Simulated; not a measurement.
# In2S3 (alpha (ferroelectric) quintuple layer): converging the G0W0 gap

Wanted: a G0W0 gap for In2S3 (alpha (ferroelectric) quintuple layer) that is converged in bands and cutoff, or an estimate of the limit.

Method: G0W0 on PBE, plane waves, PAW; PAW set soft_1.

## Step 1: Set-up

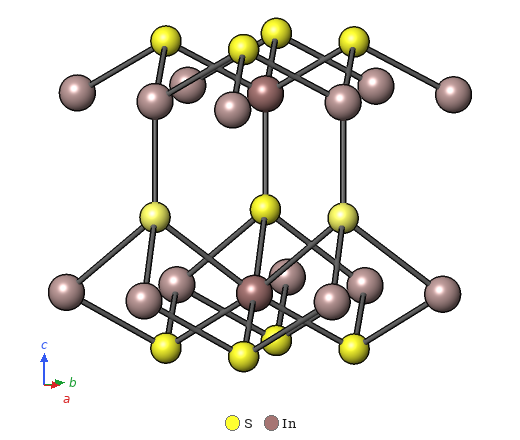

Start, viewed from the side, with the c axis up; sulfur yellow, indium brown. Some periodic images of atoms are drawn too.

The cell holds 5 atoms: 3 S and 2 In. Its edges and angles: a = 3.928 Å, b = 3.928 Å, c = 36.000 Å, α = 90.0°, β = 90.0°, γ = 120.0°. Vacuum lies along c.

The structure was relaxed with PBE. The runs that relaxed it are not among those shown. The Coulomb interaction is cut off across the vacuum.

## Step 2: 94 empty bands, screening to 19.5 eV

Now the one-shot GW correction: screening in the RPA, then the self-energy of the levels asked for. This step takes PAW set soft_1 files.

File input.yaml:

```yaml
crystal:
  lattice:
    - [3.9282506476, 0.0, 0.0]
    - [-1.9641253238, 3.4019648532, 0.0]
    - [0.0, 0.0, 36.0]
  atoms:
    - { symbol: S, position: [0.0, 0.0, 0.5887196064] }
    - { symbol: In, position: [0.3333333333, 0.6666666667, 0.556910263] }
    - { symbol: S, position: [0.3333333333, 0.6666666667, 0.4899524445] }
    - { symbol: In, position: [0.6666666667, 0.3333333333, 0.4447560755] }
    - { symbol: S, position: [0.0, 0.0, 0.4112803936] }
  periodic: [true, true, false]
kpoints:
  mp_grid: { grid: [6, 6, 1] }
hamiltonian:
  xc: pbe
  pseudopotentials: { kind: paw, paw: { folder: soft_1 } }
scf:
  occupations: { method: fixed }
gw:
  n_empty_bands: 94
  ecut_chi: 19.5
  qp_bands: [v2, c2]
  qp_kpoints: band_edges
  screening: { model: contour_deformation }
```

Started as:

```
$ dft run input.yaml --threads 4 --pin off --max-ram 17510MiB --backend cpu --events-out ev --progress --plain --runs-dir out
```

Numbers of over 12 decimals in the logs are rounded to 6 here.

The program printed:

```text
Engine: dft, aarch64-unknown-linux-gnu
Pseudopotentials: kind: paw
Pseudopotential: S, paw, valence charge 6, recommended cutoff 420 eV (normal), soft_1/S.paw
Pseudopotential: In, paw, valence charge 13, recommended cutoff 420 eV (normal), soft_1/In.paw
Functional definition: PBE
  parameter kappa = 0.804
  parameter beta = 0.066725
  exchange = pbe_x(kappa = kappa, mu = beta*pi^2/3)
  correlation = pbe_c(beta = beta)
Crystal: 5 atoms, lattice volume = 481.096 Å³
Basis set: ecut = 420 eV, 9529 PW (Γ)
Bands: 27, of which v1, the nominal top of the filled ones, is band 22 counted from 1 (21 counted from 0)
Symmetry: 6 space group operations
Space group: P3m1 (ITA 156), of the structure as read, at distance tolerance 7.8e-5 Å
k-points: 7 of 36 (time reversal used)
Non-local potential: S, projectors of the file, l = 0: 2, l = 1: 2, l = 2: 1
Non-local potential: In, projectors of the file, l = 0: 2, l = 1: 2, l = 2: 2, l = 3: 1
PAW form: soft (Blöchl's): semilocal exchange-correlation on the pseudo side does not see the compensation charge
PAW one-centre angular grid: S, 110 points (default); XC on 64 Gauss nodes
PAW one-centre angular grid: In, 590 points (default); XC on 64 Gauss nodes
Initial density: superposition of atomic densities (neutral atoms: chi_scale 0, normalization atom)
Initial wavefunctions: pseudopotential atomic-orbital guess
Functional: x = pbe(κ = 0.804, μ = 0.219515), c = pbe(β = 0.066725)
SCF iter   1: F=—  HF=-13906.014745 eV  |F-HF|=—  |Δ(HF+E_count)|=         —  Δρ=2.11e-2  dr2=4.84e0  ethr=3.10e-3  ⟨swp⟩=7.7  Hψ=1057  notcnv=0  defer=21
preconditioner: auto → Resta (q_TF=auto, 1.831 Å⁻¹)  ε∞=1.8  [insulator: Δε(μ)=2.303 eV  Ē_g=12.757 eV  n_scr=20 (ndim 8)  ℏωp=11.2 eV  f_vac=0.715  ε∞_Penn≈1.8  vacuum switching on, ρ_ref=1.2e-2 e/Å³]
SCF iter   2: F=—  HF=-13905.023713 eV  |F-HF|=—  |Δ(HF+E_count)|=   9.91e-1  Δρ=1.09e-2  dr2=4.48e0  ethr=3.10e-3  ⟨swp⟩=6.1  Hψ=624  notcnv=0  defer=21
SCF iter   3: F=—  HF=-13905.067411 eV  |F-HF|=—  |Δ(HF+E_count)|=   4.37e-2  Δρ=8.61e-3  dr2=3.06e0  ethr=3.10e-3  ⟨swp⟩=6.1  Hψ=498  notcnv=0  defer=21
SCF iter   4: F=—  HF=-13904.795941 eV  |F-HF|=—  |Δ(HF+E_count)|=   2.71e-1  Δρ=5.13e-3  dr2=7.65e-1  ethr=3.10e-3  ⟨swp⟩=3.3  Hψ=272  notcnv=0  defer=21
SCF iter   5: F=—  HF=-13904.720064 eV  |F-HF|=—  |Δ(HF+E_count)|=   7.59e-2  Δρ=1.61e-3  dr2=4.71e-2  ethr=1.74e-3  ⟨swp⟩=3.1  Hψ=283  notcnv=0  defer=21
SCF iter   6: F=—  HF=-13904.712140 eV  |F-HF|=—  |Δ(HF+E_count)|=   7.92e-3  Δρ=4.93e-4  dr2=7.13e-3  ethr=1.07e-4  ⟨swp⟩=4.3  Hψ=466  notcnv=0  defer=21
SCF iter   7: F=—  HF=-13904.711749 eV  |F-HF|=—  |Δ(HF+E_count)|=   3.91e-4  Δρ=2.39e-4  dr2=1.05e-3  ethr=1.62e-5  ⟨swp⟩=3.0  Hψ=337  notcnv=0  defer=21
SCF iter   8: F=—  HF=-13904.711707 eV  |F-HF|=—  |Δ(HF+E_count)|=   4.13e-5  Δρ=6.90e-5  dr2=8.85e-5  ethr=2.40e-6  ⟨swp⟩=3.6  Hψ=411  notcnv=0  defer=21
SCF iter   9: F=—  HF=-13904.711719 eV  |F-HF|=—  |Δ(HF+E_count)|=   1.15e-5  Δρ=3.00e-5  dr2=1.99e-5  ethr=2.01e-7  ⟨swp⟩=2.4  Hψ=338  notcnv=0  defer=21
SCF iter  10: F=—  HF=-13904.711722 eV  |F-HF|=—  |Δ(HF+E_count)|=   2.87e-6  Δρ=8.48e-6  dr2=5.45e-7  ethr=4.53e-8  ⟨swp⟩=3.3  Hψ=338  notcnv=0  defer=21
SCF iter  11: F=-13904.711722 eV  HF=-13904.711722 eV  |F-HF|=2.95e-8  |Δ(HF+E_count)|=   2.36e-7  Δρ=2.52e-6  dr2=7.20e-8  ethr=2.27e-10  ⟨swp⟩=21.9  Hψ=1428  notcnv=0
SCF 1 converged in 11 iterations: F = -13904.711722 eV  dr2 = 7.20e-8
  greatest PAW one-centre occupation: 0.985 electrons in one spin orbital (limit 2), on the In atom at site 3 (counted from 0), in its partial waves of l = 2
NSCF: frozen V_eff on 7 k-points
G₀W₀ screening: q 1/7
[... further progress lines ...]
SCF converged after 11 iterations
Free energy (F): -13904.711722 eV
Harris-Foulkes:  -13904.711722 eV  (|F-HF|=2.95e-8)
Internal energy: -13904.711722 eV  (E = F + TS)
E sigma→0 (E₀):  -13904.711722 eV
Fermi energy:    -6.335027 eV
--- Per-component energies (eV) ---
  E_band       = -667.586752
  E_kinetic    = 751.189904
  E_local      = -85551.263818  (includes V_loc(G=0)·N_el)
  E_nonlocal   = 759.467409
  E_hartree    = 42192.039557
  E_xc         = -548.922834
  E_vxc        = -422.262947  (∫ρ·V_xc dr)
  E_paw        = -10248.218650  (= ΣΔE_a)
  E_vpaw       = -588.792952  (= ΣTr[D̂ρ^β])
  E_aug_tail   = 0.000292  (compensation charges beyond the density's cutoff)
  E_ewald      = 38740.996417
  E_smearing   = -0.000000  (= −TS)
  E_closure    = -0.000000  (closes the sum)
  Σ components = -13904.711722   (vs F -13904.711722, Δ=0.00e0)
--- Band table (eV; the first three rows and the last of 7) ---
  k-point 0: bands = [... 18 lower, -6.7155, -6.7155, -6.4111, -6.4111, -5.1723, -3.7082, -2.0896 (-2.0896°), -1.1169, ... 1 higher]
  k-point 1: bands = [... 18 lower, -7.2440, -7.1596, -6.7775, -6.3350, -4.3412, -3.0722, -2.0051 (-2.0051°), -1.2299, ... 1 higher]
  k-point 2: bands = [... 18 lower, -7.8749, -7.7440, -6.8055, -6.4053, -4.0614, -3.4855, -2.6833, -0.9163, ... 1 higher]
  k-point 6: bands = [... 18 lower, -8.3569, -8.2989, -7.6705, -6.4842, -3.4062, -3.2729, -1.8680, -0.9529, ... 1 higher]
  ° read free of the cell's end (the report's vacuum.weakly_bound_levels)
--- G₀W₀: contour deformation, 6 samples at zero and on the imaginary axis and 2 off it, 36 q-points, 94 empty bands' worth ---
  eigenvalues of the whole cell's RPA ε∞ on this k-mesh (on a slab, of 1 + 4πα/V) = 1.2106, 2.5276, 2.5276; static W/v taken at q = 0 is 0.561413
  gw.qp_kpoints: band_edges: 7 of 7 stored k-points solved, in 1 pass; an edge of the gap read off the rows below is read off those points alone
  `?` marks the rows in doubt; gw_qp.tsv's column doubts and the gw_qp event give each row's grounds
    ik  band        ε_KS         Σx   Σc(E_QP)       V_xc       Z   E_QP_lin       E_QP  E_QP is
     0    21     -6.4111   -18.6029     2.5140   -15.9677  0.7429    -6.5326    -6.5322  root
     0    22     -6.4111   -18.6029     2.5140   -15.9677  0.7429    -6.5326    -6.5322  root
     0    23     -5.1723   -10.1044    -2.3569   -13.5577  0.7841    -4.0288    -4.0759  root
     0    24     -3.7082   -10.0099    -2.7632   -14.0121  0.7839    -2.4203    -2.4692  root
     1    21     -6.7775   -17.5936     2.7334   -14.6393  0.7281    -7.0002    -6.9984  root
     1    22     -6.3350   -18.4417     2.5331   -15.7881  0.7463    -6.4560    -6.4556  root
     1    23     -4.3412   -10.5812    -2.5958   -14.4755  0.7757    -2.9901    -3.0427  root
     1    24     -3.0722   -10.4045    -2.8995   -14.6815  0.7710    -1.6210    -1.6947  root
     2    21     -6.8055   -17.5083     2.7809   -14.4957  0.7198    -7.0393    -7.0371  root
     2    22     -6.4053   -18.3870     2.5704   -15.6648  0.7456    -6.5577    -6.5570  root
     2    23     -4.0614    -9.6827    -2.8096   -13.8138  0.7792    -2.6758    -2.7399  root
     2    24     -3.4855    -9.5247    -2.8888   -13.6979  0.7760    -2.1377    -2.2011  root
     3    21     -6.7874   -17.4595     2.7942   -14.4294  0.7180    -7.0257    -7.0234  root
     3    22     -6.4606   -18.3794     2.5916   -15.6192  0.7448    -6.6300    -6.6291  root
     3    23     -4.2465    -9.3512    -2.7445   -13.3484  0.7826    -2.9462    -2.9938  root
     3    24     -3.7976    -9.6235    -2.7833   -13.6930  0.7795    -2.4525    -2.5115  root
     4    21     -6.9307   -17.8809     2.5692   -15.1300  0.7347    -7.1135    -7.1123  root
     4    22     -6.6218   -17.6761     2.7186   -14.7273  0.7314    -6.8537    -6.8519  root
     4    23     -3.7058   -10.9071    -2.8697   -15.2335  0.7675    -2.1608    -2.2491  root
     4    24     -3.0152    -9.9019    -2.9673   -14.2142  0.7676    -1.5956    -1.6701  root
     5    21     -7.1859   -17.7073     2.6418   -14.8441  0.7277    -7.4095    -7.4073  root
     5    22     -6.5418   -17.7077     2.7455   -14.7384  0.7292    -6.7675    -6.7657  root
     5    23     -3.6196   -10.3027    -2.8698   -14.5916  0.7725    -2.1192    -2.2004  root
     5    24     -3.3839    -9.5875    -2.8818   -13.7506  0.7733    -2.0380    -2.1026  root
     6    21     -7.6705   -17.7191     2.6111   -14.8832  0.7277    -7.8979    -7.8953  root
     6    22     -6.4842   -17.7124     2.7823   -14.7095  0.7274    -6.7065    -6.7048  root
     6    23     -3.4062    -8.8244    -2.8698   -12.8572  0.7774    -2.1795    -2.2432  root ?
     6    24     -3.2729   -10.5103    -3.0876   -15.1074  0.7668    -1.6592    -1.7633  root ?
```

It took 34 s on 4 threads of Arm Neoverse V2, shared host; peak memory 1.3 GiB; 2.1 min of CPU time.

Numbers from this step:

| Item | Value |
| --- | --- |
| bands summed | 116 |
| plane waves in the screening matrix | 115 |
| q-points in the mesh | 36 |
| G0W0 gap on the mesh | 2.380 eV |
| k of the valence top | 0, 0.1667, 0 |
| k of the conduction bottom | 0, 0, 0 |
| starting gap on the mesh | 1.163 eV |
| Z at the valence top | 0.7463 |
| Z at the conduction bottom | 0.7841 |
| least direct G0W0 gap on the computed points | 2.456 eV |

The gap on the mesh goes from 1.16 eV to 2.38 eV, a correction of +1.22 eV. Between the two edge states, bare exchange in place of the xc potential would open the gap by 6.11 eV, and correlation takes back 4.89 eV.

## Step 3: 266 empty bands, screening to 39 eV

Bands and screening cutoff are moved together, since each hides the error of the other.

Changes to input.yaml since step 2:

```diff
@@ -20,4 +20,4 @@
 gw:
-  n_empty_bands: 94
-  ecut_chi: 19.5
+  n_empty_bands: 266
+  ecut_chi: 39.0
   qp_bands: [v2, c2]
```

The program printed:

```text
[...]
Crystal: 5 atoms, lattice volume = 481.096 Å³
Basis set: ecut = 420 eV, 9529 PW (Γ)
Bands: 27, of which v1, the nominal top of the filled ones, is band 22 counted from 1 (21 counted from 0)
[... 1 set-up line as in the run before ...]
[...]
k-points: 7 of 36 (time reversal used)
[...]
SCF iter   1: F=—  HF=-13906.014745 eV  |F-HF|=—  |Δ(HF+E_count)|=         —  Δρ=2.11e-2  dr2=4.84e0  ethr=3.10e-3  ⟨swp⟩=7.7  Hψ=1057  notcnv=0  defer=21
[...]
SCF iter  11: F=-13904.711722 eV  HF=-13904.711722 eV  |F-HF|=2.95e-8  |Δ(HF+E_count)|=   2.36e-7  Δρ=2.52e-6  dr2=7.20e-8  ethr=2.27e-10  ⟨swp⟩=21.9  Hψ=1428  notcnv=0
SCF 1 converged in 11 iterations: F = -13904.711722 eV  dr2 = 7.20e-8
[...]
NSCF: frozen V_eff on 7 k-points
G₀W₀ screening: q 1/7
[... further progress lines ...]
SCF converged after 11 iterations
Free energy (F): -13904.711722 eV
[...]
Internal energy: -13904.711722 eV  (E = F + TS)
E sigma→0 (E₀):  -13904.711722 eV
Fermi energy:    -6.335027 eV
[...]
--- Band table (eV; the first three rows and the last of 7) ---
  k-point 0: bands = [... 18 lower, -6.7155, -6.7155, -6.4111, -6.4111, -5.1723, -3.7082, -2.0896 (-2.0896°), -1.1169, ... 1 higher]
  k-point 1: bands = [... 18 lower, -7.2440, -7.1596, -6.7775, -6.3350, -4.3412, -3.0722, -2.0051 (-2.0051°), -1.2299, ... 1 higher]
  k-point 2: bands = [... 18 lower, -7.8749, -7.7440, -6.8055, -6.4053, -4.0614, -3.4855, -2.6833, -0.9163, ... 1 higher]
  k-point 6: bands = [... 18 lower, -8.3569, -8.2989, -7.6705, -6.4842, -3.4062, -3.2729, -1.8680, -0.9529, ... 1 higher]
  ° read free of the cell's end (the report's vacuum.weakly_bound_levels)
[...]
bands read: the sum over 288 bands ends inside a degenerate multiplet in 1 slot, whose members it reads at an even weight; the widest, k=0: bands 288 to 289 (counted from 1) at 1/2 each
[...]
0    21     -6.4111   -18.6029     2.3351   -15.9677  0.7329    -6.7138    -6.7112  root
     0    22     -6.4111   -18.6029     2.3351   -15.9677  0.7329    -6.7138    -6.7112  root
     0    23     -5.1723   -10.1044    -2.6224   -13.5577  0.7760    -4.3248    -4.3414  root
     0    24     -3.7082   -10.0099    -3.0770   -14.0121  0.7767    -2.7599    -2.7831  root
     1    21     -6.7775   -17.5936     2.5719   -14.6393  0.7190    -7.1655    -7.1598  root
     1    22     -6.3350   -18.4417     2.3520   -15.7881  0.7360    -6.6391    -6.6366  root
     1    23     -4.3412   -10.5812    -2.9099   -14.4755  0.7666    -3.3261    -3.3568  root
     1    24     -3.0722   -10.4045    -3.2435   -14.6815  0.7625    -1.9992    -2.0388  root
[...]
6    21     -7.6705   -17.7191     2.4462   -14.8832  0.7209    -8.0678    -8.0602  root
     6    22     -6.4842   -17.7124     2.6136   -14.7095  0.7178    -6.8790    -6.8734  root
     6    23     -3.4062    -8.8244    -3.1523   -12.8572  0.7704    -2.5013    -2.5257  root
     6    24     -3.2729   -10.5103    -3.4372   -15.1074  0.7576    -2.0444    -2.1131  root
```

It took 1.9 min on 4 threads; peak memory 3.4 GiB.

Numbers from this step:

```yaml
bands_summed: 288
plane_waves_in_the_screening_matrix: 217
q_points_in_the_mesh: 36
g0w0_gap_on_the_mesh: 2.295 eV
k_of_the_valence_top: 0, 0.1667, 0
k_of_the_conduction_bottom: 0, 0, 0
starting_gap_on_the_mesh: 1.163 eV
z_at_the_valence_top: 0.7360
z_at_the_conduction_bottom: 0.7760
least_direct_g0w0_gap_on_the_computed_points: 2.370 eV
```

Against the run with 6×6×1 mesh, 94 empty bands, screening to 19.5 eV, PAW set soft_1 files, the gap moves by −0.08 eV.

## Step 4: 572 empty bands, screening to 65 eV

Changes to input.yaml since step 3:

```diff
@@ -19,5 +19,6 @@
   occupations: { method: fixed }
+  convergence: { dr2_threshold: 1.0e-10 }
 gw:
-  n_empty_bands: 266
-  ecut_chi: 39.0
+  n_empty_bands: 572
+  ecut_chi: 65.0
   qp_bands: [v2, c2]
```

The program printed:

```text
[...]
Crystal: 5 atoms, lattice volume = 481.096 Å³
Basis set: ecut = 420 eV, 9529 PW (Γ)
Bands: 27, of which v1, the nominal top of the filled ones, is band 22 counted from 1 (21 counted from 0)
[... 1 set-up line as in the run before ...]
[...]
k-points: 7 of 36 (time reversal used)
[...]
1    24     -3.0723   -10.4046    -3.5018   -14.6815  0.7584    -2.2780    -2.2971  root
[...]
6    21     -7.6707   -17.7191     2.2527   -14.8832  0.7162    -8.2711    -8.2539  root
     6    22     -6.4844   -17.7124     2.4108   -14.7096  0.7119    -7.0904    -7.0765  root
     6    23     -3.4062    -8.8247    -3.3722   -12.8574  0.7678    -2.7339    -2.7457  root
     6    24     -3.2730   -10.5102    -3.6856   -15.1074  0.7536    -2.3319    -2.3614  root
[key lines of the parts left out:]
SCF converged after 15 iterations
Free energy (F): -13904.711722 eV
Fermi energy:    -6.335184 eV
```

The job ended after 8.3 min (4 threads; peak memory 7.2 GiB; 32 min of CPU time).

Numbers from this step:

| Item | Value |
| --- | --- |
| bands summed | 594 |
| plane waves in the screening matrix | 605 |
| G0W0 gap on the mesh | 2.325 eV |
| k of the valence top | 0, 0.1667, 0 |
| k of the conduction bottom | 0, 0, 0 |
| starting gap on the mesh | 1.163 eV |
| least direct G0W0 gap on the computed points | 2.395 eV |

Against the run with 6×6×1 mesh, 266 empty bands, screening to 39 eV, PAW set soft_1 files, the gap moves by +0.03 eV.

## Step 5: Changing the k mesh: 3×3×1 mesh, 266 empty bands, screening to 39 eV, PAW set soft_1 files

A second mesh at equal bands and cutoff isolates the sampling error. Bands and cutoff differ from the step before, so it is read against an earlier run that matches them.

Changes to input.yaml since step 4:

```diff
@@ -13,3 +13,3 @@
 kpoints:
-  mp_grid: { grid: [6, 6, 1] }
+  mp_grid: { grid: [3, 3, 1] }
 hamiltonian:
@@ -19,6 +19,5 @@
   occupations: { method: fixed }
-  convergence: { dr2_threshold: 1.0e-10 }
 gw:
-  n_empty_bands: 572
-  ecut_chi: 65.0
+  n_empty_bands: 266
+  ecut_chi: 39.0
   qp_bands: [v2, c2]
```

The program printed:

```text
[...]
Crystal: 5 atoms, lattice volume = 481.096 Å³
Basis set: ecut = 420 eV, 9529 PW (Γ)
Bands: 27, of which v1, the nominal top of the filled ones, is band 22 counted from 1 (21 counted from 0)
[... 1 set-up line as in the run before ...]
[...]
k-points: 3 of 9 (time reversal used)
[...]
1    23     -3.9993    -9.6296    -3.3575   -13.7831  0.7503    -3.1759    -3.2033  root
     1    24     -3.4363    -9.4953    -3.4257   -13.7081  0.7485    -2.6219    -2.6492  root
     2    21     -7.6097   -17.6028     2.5350   -14.8763  0.7351    -7.8055    -7.8012  root
     2    22     -6.4316   -17.6194     2.7069   -14.6947  0.7012    -6.6515    -6.6494  root
     2    23     -3.3556    -8.9028    -3.2881   -12.8686  0.7528    -2.6599    -2.6780  root
     2    24     -3.2044   -10.6433    -3.5011   -15.0902  0.7432    -2.2119    -2.2586  root
[key lines of the parts left out:]
SCF converged after 11 iterations
Free energy (F): -13904.433830 eV
Fermi energy:    -6.338795 eV
```

It took 33 s on 4 threads; peak memory 2.4 GiB; 2 min of CPU time.

Numbers from this step:

- bands summed: 288
- plane waves in the screening matrix: 217
- G0W0 gap on the mesh: 2.029 eV
- k of the valence top: 0, 0.3333, 0
- k of the conduction bottom: 0, 0, 0
- starting gap on the mesh: 1.228 eV
- least direct G0W0 gap on the computed points: 2.043 eV

Against the run with 6×6×1 mesh, 266 empty bands, screening to 39 eV, PAW set soft_1 files, the gap moves by −0.27 eV, while the start moved by +0.06 eV. A band edge is found at another k point on this mesh.

## Step 6: Convergence and cost

Times are wall times on 4 threads of Arm Neoverse V2, shared host, good to a factor of about two.

| mesh | files | frequency | bands summed | cutoff (eV) | start (eV) | G0W0 (eV) | time | host memory (GiB) |
| --- | --- | --- | --- | --- | --- | --- | --- | --- |
| 6×6×1 | PAW set soft_1 | contour deformation | 116 | 19.5 | 1.163 | 2.380 | 34 s | 1.3 |
| 6×6×1 | PAW set soft_1 | contour deformation | 288 | 39 | 1.163 | 2.295 | 1.9 min | 3.4 |
| 6×6×1 | PAW set soft_1 | contour deformation | 594 | 65 | 1.163 | 2.325 | 8.3 min | 7.2 |
| 3×3×1 | PAW set soft_1 | contour deformation | 288 | 39 | 1.228 | 2.029 | 33 s | 2.4 |

The parts of the quasiparticle energy at the two band edges (eV; QP = start + Σx + Σc − Vxc):

| run | edge | start | Σx | Σc | Vxc | Z | QP |
| --- | --- | --- | --- | --- | --- | --- | --- |
| 116 bands | valence top | -6.33 | -18.44 | 2.53 | -15.79 | 0.75 | -6.46 |
| 116 bands | conduction bottom | -5.17 | -10.10 | -2.36 | -13.56 | 0.78 | -4.08 |
| 288 bands | valence top | -6.33 | -18.44 | 2.35 | -15.79 | 0.74 | -6.64 |
| 288 bands | conduction bottom | -5.17 | -10.10 | -2.62 | -13.56 | 0.78 | -4.34 |
| 594 bands | valence top | -6.34 | -18.44 | 2.12 | -15.79 | 0.73 | -6.86 |
| 594 bands | conduction bottom | -5.17 | -10.10 | -2.82 | -13.56 | 0.77 | -4.54 |

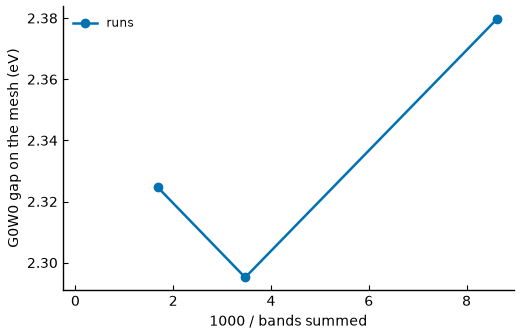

The gap against one over the number of bands.

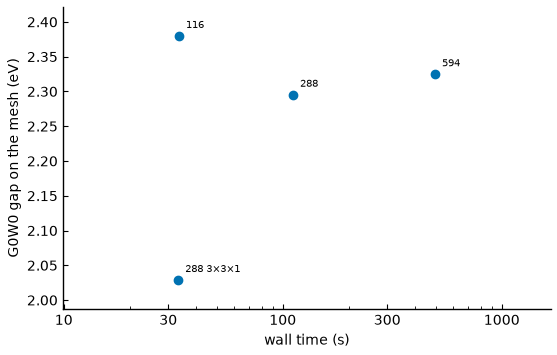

Result against wall time.

## Step 7: Outcome

| Property | Result |
| --- | --- |
| 116 bands, 19.5 eV | 2.380 eV |
| 288 bands, 39 eV | 2.295 eV |
| 594 bands, 65 eV | 2.325 eV |
| mesh and start | 6×6×1, PBE |

What this shows: From 116 to 594 bands the gap moves by −0.06 eV while the time grows 15-fold. Σc changes by −0.41 eV at the valence top and −0.46 eV at the conduction bottom, so the levels themselves move more than the gap between them. The gap turns back along the series, so no limit is drawn from it. On the 3×3×1 mesh in place of 6×6×1 the gap differs by −0.27 eV, of which +0.06 eV is already in the start. The mesh in the plane is coarse for a sheet; gap and any exciton binding can still move on denser ones. The many-body steps are scalar-relativistic: spin-orbit coupling is not in them.

[Paths, hosts, dates, memory and timing lines, banners, echoed tables and standing remarks are left out of the program output.]

[Logs are printed without paths, hosts, clocks, repeated set-up lines and the standing remarks that a program may print on its own settings, such as how far it seeks lower states.]

[Runs of the session that timed out or met a known fault of the program may be left out.]

[Cells called generated may have been cut or substituted from an entry of the Crystallography Open Database or the Materials Project.]

[Hosts, paths, dates, database ids (printed as entryN), source tags and the programs' standing remarks are cut or masked in the printed files.]
